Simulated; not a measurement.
# The Yb atom: HSE06 and PBE0 against PBE

How do the levels and moments change when part of the exchange is made exact, and what does it cost? PBE is run first for comparison.

Program: the unnamed code. Level of theory: DFT, plane waves (420 eV) with PBE-made PAW files, scalar-relativistic; functionals as named at each step. These are calculated values, not measurements.

### 1 The system as given

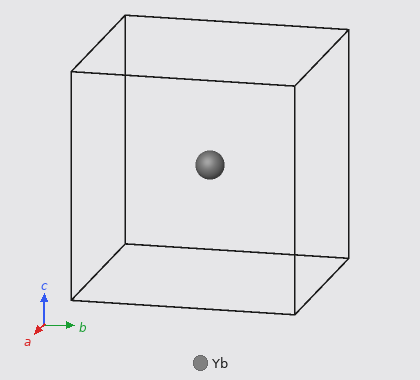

The box with its atom (ytterbium grey).

A box of 14.0 × 14.4 × 14.8 Å, with unequal sides, keeps the periodic images far apart.

Coordinates:

```xyz
1
Lattice="14.0000 0.0000 0.0000 0.0000 14.4000 0.0000 0.0000 0.0000 14.8000" Properties=species:S:1:pos:R:3 pbc="T T T"
Yb    7.0000    7.2000    7.4000
```

### 2 PBE

The run with PBE.

input.yaml reads:

```yaml
crystal:
  lattice:
    - [14.0, 0.0, 0.0]
    - [0.0, 14.4, 0.0]
    - [0.0, 0.0, 14.8]
  atoms:
    - { symbol: Yb, position: [0.5, 0.5, 0.5], spin: 0.01 }
  symmetry: { detect: false, time_reversal: true }
hamiltonian:
  xc: pbe
  pseudopotentials:
    kind: paw
    paw:
      Yb: "pseudopotentials/Yb.paw"
basis:
  ecutwfc: 420
  fft_grid_basis: typed
kpoints:
  mp_grid: { grid: [1, 1, 1], shift: [0, 0, 0] }
magnetization:
  spin_polarized: true
scf:
  occupations: { method: fermi_dirac, width: 0.01 }
```

The run is started by

```sh
$ dft run input.yaml --threads 4 --pin off --max-ram 10240MiB --backend cpu --events-out ev --progress --plain --runs-dir out
```

The log of the run, shortened:

```text
Warning: where an SCF of this run starts from atoms to list the orders of its open shells, Yb (site 0, from 0) starts with 0.44 μB on its 4f shell, in the place of the 0.01 μB that the deck gives it: an open f shell starts with all that it can hold by Hund's first rule. To start from [...]
Warning: RAYON_NUM_THREADS=4 ignored (pool sized by the plan → 4); use --threads N
[...]
Pseudopotentials: kind: paw
Pseudopotential: Yb, paw, valence charge 24, recommended cutoff 420 eV (normal), <dir>
Functional definition: PBE
[...]
Crystal: 1 atoms, lattice volume = 2983.680 Å³
Basis set: ecut = 420 eV, 58327 PW (Γ)
Bands: 17, of which v1, the nominal top of the filled ones, is band 12 counted from 1 (11 counted from 0)
Symmetry: 1 space group operations
k-points: 1
[...]
Starting moments: Σ|m| = 0.01 μB on 1 of 1 site
[...]
SCF iter  16: F=-13793.310493 eV  HF=-13793.310493 eV  |F-HF|=1.16e-9  |Δ(HF+E_count)|=   3.33e-9  Δρ=8.33e-8 (↑8.33e-8 ↓6.41e-8)  dr2=8.27e-10  dr2_m=8.34e-12  M=0.000 μB ∫|m|=0.000 μB  ethr=3.59e-11  ⟨swp⟩=1.0  Hψ=108  notcnv=0
[...]
iteration 16: the least curvature of the free energy that was read at this close is 0.517 (0.599 in the run's own bands): not negative
WARN: the starting moments were not kept: the SCF closed with an absolute magnetisation of 2.1e-6 μB, where they sum to 0.01 μB in size (1 site). That is at most 0.1 of that sum. Measured as dr2_m measures the in/out step, that magnetisation stands 8.2e-13 eV from none, at or under the [...]
SCF converged after 16 iterations
Magnetization: 0.0000 μB (12.0000 up, 12.0000 down)
Absolute magnetization: 0.0000 μB (∫|ρ↑−ρ↓|, with the PAW one-centre terms)
Spin contamination: 0.0000 ħ² per cell (⟨S²⟩ above its minimum at these occupations)
Per-site moments (μB) at R_I (Å): [(1.2119648117787443e-8, 5.775)]
Free energy (F): -13793.310493 eV
[...]
E sigma→0 (E₀):  -13793.310493 eV
Fermi energy:    -1.879865 eV
[...]
--- Band table (eV) ---
[... band rows left out ...]
[...]
```

Wall time 11 s (4 threads of Arm Neoverse V2, shared host); peak memory 1.7 GiB.

### 3 HSE06 single point

The run with HSE06.

Changes to input.yaml since step 2:

```diff
@@ -9,3 +9,3 @@
 hamiltonian:
-  xc: pbe
+  xc: hse06
   pseudopotentials:
@@ -23 +23,6 @@
   occupations: { method: fermi_dirac, width: 0.01 }
+output:
+  write_density: true
+  write_potential: true
+  elf: true
+  volumetric_format: npy
```

The run is started by

```sh
$ dft run input.yaml --threads 4 --pin off --max-ram 10240MiB --backend cpu --events-out ev --progress --plain --runs-dir out
```

The log of the run:

```text
Warning: RAYON_NUM_THREADS=4 ignored (pool sized by the plan → 4); use --threads N
Engine: dft, aarch64-unknown-linux-gnu
[... 2 set-up lines as earlier in the session ...]
Functional definition: HSE06
  parameter a = 0.25
  parameter omega = 0.11/bohr
  exchange = pbe_x - a*pbe_x_sr(omega) + a*exact_x_sr(omega)
  correlation = pbe_c
Crystal: 1 atoms, lattice volume = 2983.680 Å³
Basis set: ecut = 420 eV, 58327 PW (Γ)
Bands: 17, of which v1, the nominal top of the filled ones, is band 12 counted from 1 (11 counted from 0)
[... 1 set-up line as earlier in the session ...]
k-points: 1
Non-local potential: Yb, projectors of the file, l = 0: 3, l = 1: 2, l = 2: 2, l = 3: 3
PAW form: soft (Blöchl's): semilocal exchange-correlation on the pseudo side does not see the compensation charge
PAW frozen core: Yb, regenerated for the run's functional, and the local potential with it (the file was generated under x = pbe(κ = 0.804, μ = 0.2195149727645171), c = pbe(β = 0.06672455060314922))
PAW one-centre angular grid: Yb, 590 points (default); XC on 64 Gauss nodes
Initial density: superposition of atomic densities (neutral atoms: chi_scale 0, normalization atom)
Starting moments: Σ|m| = 0.01 μB on 1 of 1 site
Initial wavefunctions: pseudopotential atomic-orbital guess
Functional: x = pbe(κ = 0.804, μ = 0.2195149727645171), c = pbe(β = 0.06672455060314922), warm-up for x = pbe(κ = 0.804, μ = 0.2195149727645171) + 0.25 (exact − pbe) at short range (hse, ω = 0.20786987370883472 Å⁻¹), c = pbe(β = 0.06672455060314922); HSE06 as pw.x's `hse` composes it (authors' and Libxc's form: `xc: wpbeh`)
iter 1 solved again at ethr=5.67e-3 eV; its pass at ethr=1.00e-1 eV (dr2=1.36e0 eV) is discarded
SCF iter   1: F=—  HF=-13793.837223 eV  |F-HF|=—  |Δ(HF+E_count)|=         —  Δρ=3.87e-3 (↑3.75e-3 ↓3.87e-3)  dr2=1.36e0  dr2_m=1.09e-4  M=0.000 μB ∫|m|=0.000 μB  β_m=0.30  ethr=5.67e-3  ⟨swp⟩=2.0  Hψ=146  notcnv=0
preconditioner: auto → none  [insulator: Δε(μ)=3.054 eV  Ē_g=4.523 eV  σ=0.010 eV  W_gap=1.00  n_scr=84 (ndim 8)  ℏωp=2.7 eV  f_vac=0.910  D(μ)=0.00/eV (n_scr^D=0)]
iter 2 solved again at ethr=7.44e-5 eV; its pass at ethr=5.67e-3 eV (dr2=1.79e-2 eV) is discarded
SCF iter   2: F=—  HF=-13793.352719 eV  |F-HF|=—  |Δ(HF+E_count)|=   4.85e-1  Δρ=4.99e-4 (↑4.39e-4 ↓4.99e-4)  dr2=1.70e-2  dr2_m=5.27e-5  M=0.000 μB ∫|m|=0.000 μB  β_m=0.30  ethr=7.44e-5  ⟨swp⟩=7.0  Hψ=238  notcnv=0
SCF iter   3: F=—  HF=-13793.323662 eV  |F-HF|=—  |Δ(HF+E_count)|=   2.91e-2  Δρ=7.63e-4 (↑7.04e-4 ↓7.63e-4)  dr2=4.81e-2  dr2_m=2.65e-5  M=0.000 μB ∫|m|=0.000 μB  β_m=0.30  ethr=7.08e-5  ⟨swp⟩=5.0  Hψ=142  notcnv=0
SCF iter   4: F=—  HF=-13793.316954 eV  |F-HF|=—  |Δ(HF+E_count)|=   6.71e-3  Δρ=1.49e-4 (↑1.15e-4 ↓1.49e-4)  dr2=1.23e-3  dr2_m=1.26e-5  M=0.000 μB ∫|m|=0.000 μB  β_m=0.30  ethr=7.08e-5  ⟨swp⟩=4.0  Hψ=98  notcnv=0  defer=10
SCF iter   5: F=—  HF=-13793.318792 eV  |F-HF|=—  |Δ(HF+E_count)|=   1.84e-3  Δρ=6.87e-5 (↑6.87e-5 ↓3.87e-5)  dr2=4.62e-4  dr2_m=6.77e-6  M=0.000 μB ∫|m|=0.000 μB  β_m=0.30  ethr=5.14e-6  ⟨swp⟩=6.0  Hψ=152  notcnv=0  defer=10
Mixer restart at iter 5: flushing history
spin-set hold released at iteration 5 (site moments contracting): the magnetisation degrees of freedom join the quasi-Newton model from the next iteration; the mixer history was flushed
SCF iter   6: F=—  HF=-13793.318644 eV  |F-HF|=—  |Δ(HF+E_count)|=   1.49e-4  Δρ=3.07e-5 (↑3.07e-5 ↓1.10e-5)  dr2=9.67e-5  dr2_m=3.38e-6  M=0.000 μB ∫|m|=0.000 μB  β_m=0.45  ethr=1.92e-6  ⟨swp⟩=4.0  Hψ=90  notcnv=0  defer=10
SCF iter   7: F=—  HF=-13793.318617 eV  |F-HF|=—  |Δ(HF+E_count)|=   2.69e-5  Δρ=1.54e-5 (↑1.54e-5 ↓7.45e-6)  dr2=1.32e-5  dr2_m=5.63e-7  M=0.000 μB ∫|m|=0.000 μB  β_m=0.38  ethr=4.03e-7  ⟨swp⟩=5.0  Hψ=124  notcnv=0  defer=10
SCF iter   8: F=—  HF=-13793.318612 eV  |F-HF|=—  |Δ(HF+E_count)|=   4.61e-6  Δρ=7.95e-6 (↑3.12e-6 ↓7.95e-6)  dr2=3.32e-6  dr2_m=1.97e-7  M=0.000 μB ∫|m|=0.000 μB  β_m=0.69  ethr=5.51e-8  ⟨swp⟩=6.0  Hψ=154  notcnv=0  defer=6
SCF iter   9: F=—  HF=-13793.318621 eV  |F-HF|=—  |Δ(HF+E_count)|=   8.76e-6  Δρ=1.49e-5 (↑1.49e-5 ↓1.41e-5)  dr2=2.42e-5  dr2_m=5.27e-9  M=0.000 μB ∫|m|=0.000 μB  β_m=0.48  ethr=1.38e-8  ⟨swp⟩=14.5  Hψ=196  notcnv=0  recentre
SCF iter  10: F=—  HF=-13793.318615 eV  |F-HF|=—  |Δ(HF+E_count)|=   6.21e-6  Δρ=5.87e-6 (↑5.87e-6 ↓5.15e-6)  dr2=3.34e-6  dr2_m=4.22e-9  M=0.000 μB ∫|m|=0.000 μB  β_m=0.42  ethr=1.38e-8  ⟨swp⟩=6.0  Hψ=109  notcnv=0
SCF iter  11: F=—  HF=-13793.318614 eV  |F-HF|=—  |Δ(HF+E_count)|=   8.51e-7  Δρ=3.92e-6 (↑3.92e-6 ↓3.58e-6)  dr2=1.48e-6  dr2_m=1.02e-9  M=0.000 μB ∫|m|=0.000 μB  β_m=0.69  ethr=1.38e-8  ⟨swp⟩=2.0  Hψ=58  notcnv=0
SCF iter  12: F=-13793.318614 eV  HF=-13793.318614 eV  |F-HF|=5.84e-9  |Δ(HF+E_count)|=   2.41e-7  Δρ=5.04e-7 (↑3.92e-7 ↓5.04e-7)  dr2=1.28e-8  dr2_m=1.49e-10  M=0.000 μB ∫|m|=0.000 μB  ethr=6.18e-9  ⟨swp⟩=4.0  Hψ=94  notcnv=0
SCF 1 converged in 12 iterations: F = -13793.318614 eV  dr2 = 1.28e-8
the exchange loop starts from a state that holds at most 0.1 of the starting moments in size: the semilocal warm-up ended with an absolute magnetisation of 1.9e-5 μB, where they sum to 0.01 μB in size (1 site). The loop is not seeded from them.
Initial density: handed on by an earlier stage of this run
Starting moments: Σ|m| = 0.01 μB on 1 of 1 site; this step starts from the density that it was given
Initial wavefunctions: those handed on with the density
Functional: x = pbe(κ = 0.804, μ = 0.2195149727645171) + 0.25 (exact − pbe) at short range (hse, ω = 0.20786987370883472 Å⁻¹), c = pbe(β = 0.06672455060314922); HSE06 as pw.x's `hse` composes it (authors' and Libxc's form: `xc: wpbeh`)
Exchange kernel: α = 0.2500, screened, ω = 0.2079 Å⁻¹, Wigner–Seitz truncation, v(0) = 1021.6430 eV·Å³, q-mesh 1×1×1, nearest image of the exchange supercell L = 14.00 Å, pair-density grid 60×64×64, without the augmentation charges, whose exchange is taken in its separable form (sized by the pseudopotential files, 96×100×100 at the most)
Frozen-core exchange: fock
iter 1 solved again at ethr=2.86e-5 eV; its pass at ethr=1.00e-1 eV (dr2=6.86e-3 eV) is discarded
SCF iter   1: F=—  HF=-13792.589844 eV  |F-HF|=—  |Δ(HF+E_count)|=         —  Δρ=1.16e-3 (↑1.16e-3 ↓1.16e-3)  dr2=1.27e-1  dr2_m=2.18e-7  M=0.000 μB ∫|m|=0.001 μB  β_m=0.30  ethr=2.86e-5  ⟨swp⟩=13.0  Hψ=259  notcnv=0
eigensolver tolerance schedule calibrated: the retry pair's looser diagonalisation under-reported the residual by θ = 0.95 (0.27/decade); ethr = c·dr2/N_el runs at the constant in force after the calibration composes with the one it found (an armed cap, an earlier calibration), c = 1.4e-2
preconditioner: auto → none  [insulator: Δε(μ)=3.096 eV  Ē_g=5.544 eV  σ=0.010 eV  W_gap=1.00  n_scr=84 (ndim 8)  ℏωp=2.7 eV  f_vac=0.911  D(μ)=0.00/eV (n_scr^D=0)]
SCF iter   2: F=—  HF=-13792.458749 eV  |F-HF|=—  |Δ(HF+E_count)|=   1.31e-1  Δρ=1.34e-4 (↑1.34e-4 ↓1.34e-4)  dr2=2.78e-3  dr2_m=9.67e-9  M=0.000 μB ∫|m|=0.001 μB  β_m=0.32  ethr=2.86e-5  ⟨swp⟩=6.0  Hψ=150  notcnv=0  defer=4
SCF iter   3: F=—  HF=-13792.473539 eV  |F-HF|=—  |Δ(HF+E_count)|=   1.48e-2  Δρ=1.94e-4 (↑1.94e-4 ↓1.94e-4)  dr2=3.06e-3  dr2_m=5.13e-9  M=0.000 μB ∫|m|=0.000 μB  β_m=0.40  ethr=1.43e-6  ⟨swp⟩=6.0  Hψ=144  notcnv=0  defer=4
SCF iter   4: F=—  HF=-13792.470828 eV  |F-HF|=—  |Δ(HF+E_count)|=   2.71e-3  Δρ=4.44e-5 (↑4.43e-5 ↓4.44e-5)  dr2=2.75e-4  dr2_m=2.91e-9  M=0.000 μB ∫|m|=0.000 μB  β_m=0.49  ethr=1.43e-6  ⟨swp⟩=6.0  Hψ=144  notcnv=0  defer=4
SCF iter   5: F=—  HF=-13792.470906 eV  |F-HF|=—  |Δ(HF+E_count)|=   7.76e-5  Δρ=1.69e-5 (↑1.69e-5 ↓1.69e-5)  dr2=3.75e-5  dr2_m=1.32e-9  M=0.000 μB ∫|m|=0.000 μB  β_m=0.53  ethr=1.56e-7  ⟨swp⟩=5.0  Hψ=106  notcnv=0  defer=4
SCF iter   6: F=-13792.470924 eV  HF=-13792.470924 eV  |F-HF|=3.47e-7  |Δ(HF+E_count)|=   1.85e-5  Δρ=4.52e-6 (↑4.51e-6 ↓4.52e-6)  dr2=2.20e-6  dr2_m=9.03e-10  M=0.000 μB ∫|m|=0.000 μB  ethr=2.08e-8  ⟨swp⟩=5.0  Hψ=112  notcnv=0  defer=4
SCF 2 stopped early in 6 iterations: F = -13792.470924 eV  dr2 = 2.20e-6
hybrid outer 1: dexx = +9.978e-3 eV, tail = 5.47e-5 eV
Exchange kernel: α = 0.2500, screened, ω = 0.2079 Å⁻¹, Wigner–Seitz truncation, v(0) = 1021.6430 eV·Å³, q-mesh 1×1×1, nearest image of the exchange supercell L = 14.00 Å, pair-density grid 60×64×64, without the augmentation charges, whose exchange is taken in its separable form (sized by the pseudopotential files, 96×100×100 at the most)
Frozen-core exchange: fock
SCF iter   1: F=—  HF=-13792.470352 eV  |F-HF|=—  |Δ(HF+E_count)|=         —  Δρ=9.37e-6 (↑9.26e-6 ↓9.37e-6)  dr2=6.36e-6  dr2_m=7.57e-10  M=0.000 μB ∫|m|=0.000 μB  β_m=0.30  ethr=1.14e-6  ⟨swp⟩=20.0  Hψ=153  notcnv=4
preconditioner: auto → none  [insulator: Δε(μ)=3.061 eV  Ē_g=4.508 eV  σ=0.010 eV  W_gap=1.00  n_scr=84 (ndim 8)  ℏωp=2.7 eV  f_vac=0.909  D(μ)=0.00/eV (n_scr^D=0)]
SCF iter   2: F=—  HF=-13792.470351 eV  |F-HF|=—  |Δ(HF+E_count)|=   8.78e-7  Δρ=5.19e-6 (↑5.19e-6 ↓5.17e-6)  dr2=1.94e-6  dr2_m=6.16e-10  M=0.000 μB ∫|m|=0.000 μB  β_m=0.40  ethr=2.61e-8  ⟨swp⟩=6.0  Hψ=106  notcnv=0  defer=2
iter 3 solved again at ethr=3.13e-10 eV; its pass at ethr=8.08e-9 eV (dr2=7.50e-8 eV) is discarded
SCF iter   3: F=—  HF=-13792.470351 eV  |F-HF|=—  |Δ(HF+E_count)|=   8.81e-8  Δρ=9.86e-7 (↑9.76e-7 ↓9.86e-7)  dr2=7.84e-8  dr2_m=4.31e-10  M=0.000 μB ∫|m|=0.000 μB  β_m=0.55  ethr=3.13e-10  ⟨swp⟩=3.0  Hψ=183  notcnv=0  defer=10
SCF iter   4: F=—  HF=-13792.470351 eV  |F-HF|=—  |Δ(HF+E_count)|=   1.51e-7  Δρ=1.65e-6 (↑1.65e-6 ↓1.63e-6)  dr2=2.27e-7  dr2_m=2.08e-10  M=0.000 μB ∫|m|=0.000 μB  β_m=0.49  ethr=3.13e-10  ⟨swp⟩=6.0  Hψ=130  notcnv=0  defer=4
SCF iter   5: F=-13792.470351 eV  HF=-13792.470351 eV  |F-HF|=9.71e-8  |Δ(HF+E_count)|=   3.31e-8  Δρ=9.40e-7 (↑9.40e-7 ↓9.19e-7)  dr2=7.34e-8  dr2_m=9.05e-11  M=0.000 μB ∫|m|=0.000 μB  ethr=3.13e-10  ⟨swp⟩=5.0  Hψ=104  notcnv=0  defer=4
SCF 3 converged in 5 iterations: F = -13792.470351 eV  dr2 = 7.34e-8
hybrid outer 2: dexx = +9.219e-7 eV, tail = 2.36e-7 eV, Δε = 9.92e-3 eV (about 8.12e-4 eV left of the loop's levels)
Exchange kernel: α = 0.2500, screened, ω = 0.2079 Å⁻¹, Wigner–Seitz truncation, v(0) = 1021.6430 eV·Å³, q-mesh 1×1×1, nearest image of the exchange supercell L = 14.00 Å, pair-density grid 60×64×64, without the augmentation charges, whose exchange is taken in its separable form (sized by the pseudopotential files, 96×100×100 at the most)
Frozen-core exchange: fock
SCF iter   1: F=—  HF=-13792.470351 eV  |F-HF|=—  |Δ(HF+E_count)|=         —  Δρ=8.59e-7 (↑8.59e-7 ↓8.40e-7)  dr2=5.60e-8  dr2_m=1.18e-10  M=0.000 μB ∫|m|=0.000 μB  β_m=0.30  ethr=4.91e-9  ⟨swp⟩=20.0  Hψ=154  notcnv=3
preconditioner: auto → none  [insulator: Δε(μ)=3.062 eV  Ē_g=4.513 eV  σ=0.010 eV  W_gap=1.00  n_scr=84 (ndim 8)  ℏωp=2.7 eV  f_vac=0.909  D(μ)=0.00/eV (n_scr^D=0)]
iter 2 solved again at ethr=1.63e-11 eV; its pass at ethr=2.33e-10 eV (dr2=3.91e-9 eV) is discarded
SCF iter   2: F=-13792.470351 eV  HF=-13792.470351 eV  |F-HF|=4.92e-9  |Δ(HF+E_count)|=   1.22e-8  Δρ=2.75e-7 (↑2.75e-7 ↓2.65e-7)  dr2=4.00e-9  dr2_m=8.96e-11  M=0.000 μB ∫|m|=0.000 μB  ethr=1.63e-11  ⟨swp⟩=3.0  Hψ=168  notcnv=0  defer=4
SCF 4 converged in 2 iterations: F = -13792.470351 eV  dr2 = 4.00e-9
hybrid outer 3: dexx = +5.304e-9 eV, tail = 3.07e-8 eV, magnetization decayed to 0.8346 of itself (not accepted), Δε = 4.93e-4 eV (about 2.11e-4 eV left of the loop's levels)
Exchange kernel: α = 0.2500, screened, ω = 0.2079 Å⁻¹, Wigner–Seitz truncation, v(0) = 1021.6430 eV·Å³, q-mesh 1×1×1, nearest image of the exchange supercell L = 14.00 Å, pair-density grid 60×64×64, without the augmentation charges, whose exchange is taken in its separable form (sized by the pseudopotential files, 96×100×100 at the most)
Frozen-core exchange: fock
SCF iter   1: F=—  HF=-13792.470351 eV  |F-HF|=—  |Δ(HF+E_count)|=         —  Δρ=2.47e-7 (↑2.47e-7 ↓2.40e-7)  dr2=2.78e-9  dr2_m=1.02e-10  M=0.000 μB ∫|m|=0.000 μB  β_m=0.30  ethr=4.17e-9  ⟨swp⟩=20.0  Hψ=138  notcnv=1
SCF iter   2: F=-13792.470351 eV  HF=-13792.470351 eV  |F-HF|=1.01e-9  |Δ(HF+E_count)|=   3.01e-9  Δρ=2.08e-7 (↑2.08e-7 ↓2.01e-7)  dr2=2.36e-9  dr2_m=6.22e-11  M=0.000 μB ∫|m|=0.000 μB  ethr=1.16e-11  ⟨swp⟩=4.5  Hψ=87  notcnv=0  defer=4
SCF 5 converged in 2 iterations: F = -13792.470351 eV  dr2 = 2.36e-9
hybrid outer 4: dexx = +5.146e-11 eV, tail = 8.82e-9 eV, Δε = 8.03e-5 eV (about 1.56e-4 eV left of the loop's levels)
WARN: the starting moments were not kept: the SCF closed with an absolute magnetisation of 9.9e-6 μB, where they sum to 0.01 μB in size (1 site). That is at most 0.1 of that sum. Measured as dr2_m measures the in/out step, that magnetisation stands 2.9e-11 eV from none, at or under the dr2_threshold of 1.0e-7 eV: it is no larger than a step whose dr2_m would equal this threshold. The system may hold no moment; this SCF shows only that its start led to no more than that. This SCF took its magnetisation from the state that an earlier stage of the run handed on, and the starting moments (crystal.atoms[].spin, magnetization.per_species, magnetization.initial_magnetization, or on a non-collinear deck that types none of these the spinor_matrix: blocks that start its atoms; where the total moment is fixed, keep their sum and leave initial_magnetization as it is) reach it only through that state. Under a hybrid functional, moments that its semilocal warm-up loses can be held through it (magnetization.spin_locking: {lock_spins: true, release_at_the_exchange_loop: true}, refused in a deck that types no crystal.atoms[].spin or magnetization.per_species, and beside md: or magnetic_configurations:, beside output.atomic_orbital_hamiltonian at one k-point under exchange of full range, and beside output.current_voltage). To try another start, change the starting moments or, where the run itself opened from a saved state (the deck's checkpoint.read, a session's seed or a resume), run it without that state.
WARN: The output density's exchange-correlation potential varies sharply where the density is thin. Do not read a vacuum level from v_tot or v_xc, or from such a field of the output density. On a cell that repeats whose density bears no net charge and no dipole along the vacuum's axis use v_es (v_loc + v_h of the components); under efield.dipole_correction with no amplitude use v_es + v_field, which holds any external_charges[].barrier, or the levels of the report's work_function block, which leave it out; under a non-zero efield.amplitude the vacuum is tilted and has no level; on a cell that repeats and bears such a dipole with no correction it is tilted too, and efield.dipole_correction with no amplitude gives each side of its ramp a level where efield: is served; in a cell that repeats whose density bears a net charge (total_charge, or a fill off its count) it is curved and has none; of a slab under crystal.periodic whose density bears no net charge use v_es, which has a level on each side, short of where the two are joined; of another it falls or rises all the way out and has none; of a slab beside external_charges read slab_vacuum_level instead, which it has where they leave it neutral. The grid or the basis barely resolves most such structure, and the values can differ between equally converged runs; as a rule a tighter scf.convergence.dr2_threshold does not remove it. Where the density itself ripples (under the LDA too) a higher basis.ecutwfc lessens it. The files hold the spikes' plane waves up to the density's cutoff. Files: v_tot_of_output_density and the like, and their columns of v_z.tsv (output.write_potential); v_xc_of_output_density and the like, and their columns of v_comp_z.tsv (output.write_potential_components). Measured: with its Gaussian average of σ = 0.25 Å subtracted twice, the exchange-correlation potential is over 0.1 eV at 2671 of the grid points where the equally averaged density (valence and model cores) is under 1e-3 e/Å³, and 0.828 eV at the most among them, at an averaged density of 4.9e-6 e/Å³. The input density's (outcome.potential() and, of a run that writes arrays, v_tot and v_xc) is over 0.1 eV, so measured, at 2817 points of its own thin density, 0.829 eV at the most. See output.write_potential in the manual, Limitations
this state was not tested for a lower state beside it, because the functional holds exact exchange (a hybrid, or Hartree-Fock), whose exchange loop this test does not read (fock_operator); the stability check (scf.self_checks: high) cannot read this state: a pseudopotential is PAW: the check reads norm-conserving sets alone
hybrid SCF converged: 4 outer / 15 inner (+12 warm-up), last move |dexx| = 5.15e-11 eV, tail = 8.82e-9 eV
Magnetization: 0.0000 μB (12.0000 up, 12.0000 down)
Absolute magnetization: 0.0000 μB (∫|ρ↑−ρ↓|, with the PAW one-centre terms)
Spin contamination: 0.0000 ħ² per cell (⟨S²⟩ above its minimum at these occupations)
Per-site moments (μB) at R_I (Å): [(3.5460925982421424e-10, 5.775)]
Free energy (F): -13792.470351 eV
Frozen-core exchange: fock
Harris-Foulkes:  -13792.470351 eV  (|F-HF|=1.01e-9)
Internal energy: -13792.470351 eV  (E = F + TS)
E sigma→0 (E₀):  -13792.470351 eV
Fermi energy:    -2.350136 eV
--- Per-component energies (eV) ---
  E_band       = -367.568064
  E_kinetic    = 337.130285
  E_local      = -11608.034657  (includes V_loc(G=0)·N_el)
  E_nonlocal   = 565.747239
  E_hartree    = 5241.588627
  E_xc         = -124.004248
  E_vxc        = -152.524690  (∫ρ·V_xc dr)
  E_exx        = -96.899849  (= α·E_x^exact, valence–valence)
  E_paw        = -7293.072414  (= ΣΔE_a)
  E_vpaw       = 200.732960  (= ΣTr[D̂ρ^β])
  E_aug_tail   = 0.000003  (compensation charges beyond the density's cutoff)
  E_ewald      = -816.690699
  E_core_change = 1.765361  (= ΣΔE_core)
  E_smearing   = -0.000000  (= −TS)
  E_closure    = 0.000000  (closes the sum)
  Σ components = -13792.470351   (vs F -13792.470351, Δ=0.00e0)
--- Band table (eV) ---
  k-point 0 ↑: bands = ["-57.4516", "-28.7106", "-28.7106", "-28.7106", "-5.1891", "-5.1891", "-5.1891", "-5.1891", "-5.1891", "-5.1891", "-5.1891", "-3.8770", "-0.8152", "-0.8121", "-0.8083"]
  k-point 0 ↓: bands = ["-57.4516", "-28.7106", "-28.7106", "-28.7106", "-5.1891", "-5.1891", "-5.1891", "-5.1891", "-5.1891", "-5.1891", "-5.1891", "-3.8770", "-0.8152", "-0.8121", "-0.8083"]
  guard bands above this table: 2 of the run's 17 bands. The solve was not asked for them (output.publish_guard_bands: true or output.eigenvalues: true publishes all)
```

Wall time 28 s (4 threads of Arm Neoverse V2, shared host); peak memory 2.7 GiB.

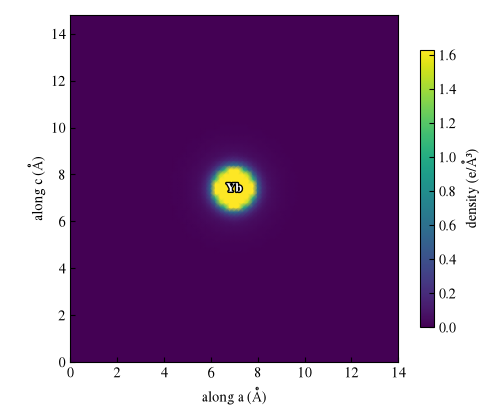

Density in a lattice plane of the grid's cell (edges 14.00 and 14.80 Å, at 0.500 of the third edge), which holds Yb. Only atoms in the plane are labelled; the density scale stops at 1.63 e/Å³. It is the smooth density of the valence electrons, not physical close to the nuclei.

(Part 1 of 2 ends here.)
